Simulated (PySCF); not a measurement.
C2H8F3NSi2

| atom | x (Å) | y (Å) | z (Å) |
| --- | --- | --- | --- |
| C | -1.2827 | -2.1590 | 0.9926 |
| Si | -1.1075 | -0.3657 | 1.3021 |
| N | 0.3668 | 0.4762 | 0.7214 |
| Si | 1.8833 | -0.2159 | 0.1891 |
| C | -2.6725 | 0.5203 | 0.2952 |
| F | -2.3936 | 0.0486 | -0.9915 |
| F | -3.8898 | 0.1126 | 0.5575 |
| F | -2.8802 | 1.8575 | 0.1254 |
| H | -2.0093 | -2.5765 | 1.7514 |
| H | -0.4003 | -2.6448 | 1.2298 |
| H | -1.5731 | -2.4243 | -0.0726 |
| H | -1.3627 | -0.1035 | 2.7404 |
| H | 0.3588 | 1.5856 | 1.0484 |
| H | 2.1475 | 0.3960 | -1.1504 |
| H | 1.8975 | -1.6799 | -0.1007 |
| H | 2.7361 | 0.4484 | 1.1419 |

Geometry: GFN2-xTB, MD frame at 250 fs, 600 K.

Method: PySCF 2.14.0, PBE0/pcSseg-1, SCF density, gas phase, non-relativistic.

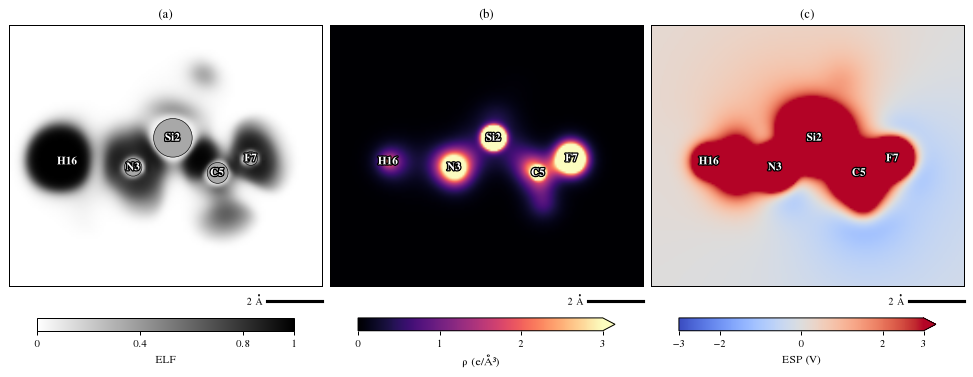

Figure 1. (a) electron localisation function; (b) electron density; (c) molecular electrostatic potential on the plane of atoms N3, Si2 and C5. Grey discs cover the atomic cores in the ELF map.

Question: Describe what can be read from this map.

Answer:
- The section cuts through Si, N, C, F and H sites.
- C–F (1.31 Å): the density is about 2.6 e/Å³ at the midpoint; the ELF peaks at about 0.85 between the atoms (a polar covalent bond).
- Si–N (1.79 Å): ρ at the midpoint is about 0.96 e/Å³; the ELF peaks at about 0.90 between the atoms; a polar covalent bond.
- C–Si (2.06 Å): the density is about 0.76 e/Å³ at the midpoint; the ELF peaks at about 1 between the atoms; localised, covalent bonding.
- The ELF also peaks beside F7, away from the bonds: lone-pair regions.
- In this plane, outside the dense part of the molecule, the potential is most negative (−1.1 V) near F8, which lies off the plane.

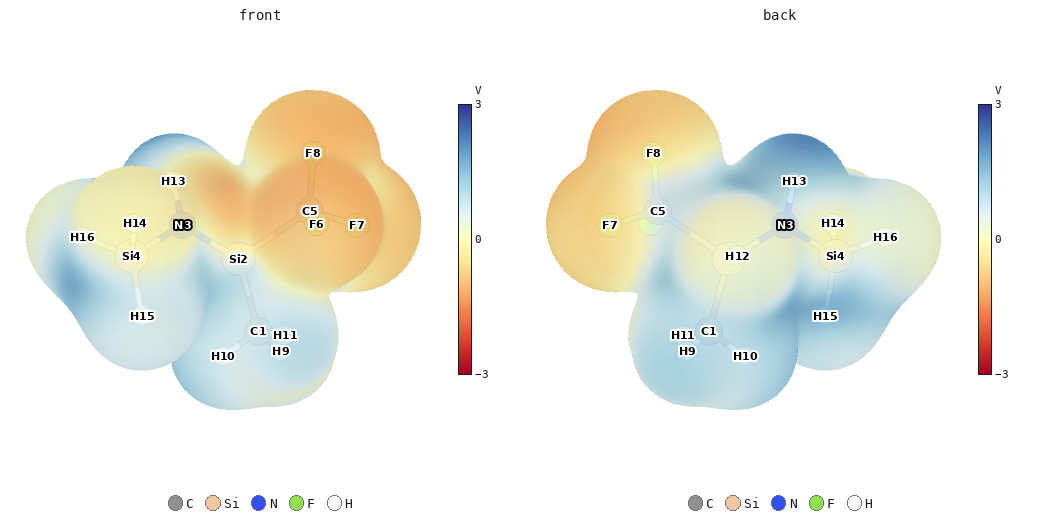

Figure 2. The molecular electrostatic potential painted on the density surface at 0.002 e/bohr³, seen from the front and from behind; red is negative and blue positive.

Question: Where is the surface potential most negative and most positive?

Answer: The most negative region (about −1.1 V) lies over F6, the most positive (about +2.1 V) over H13.

Timing: the PBE0/pcSseg-1 NMR shielding run behind this (16 atoms in its input) needed 35 s (wall time) on one thread of Arm Neoverse V1, with a peak memory of 0.85 GiB. The host was shared with other jobs, which can slow a run.
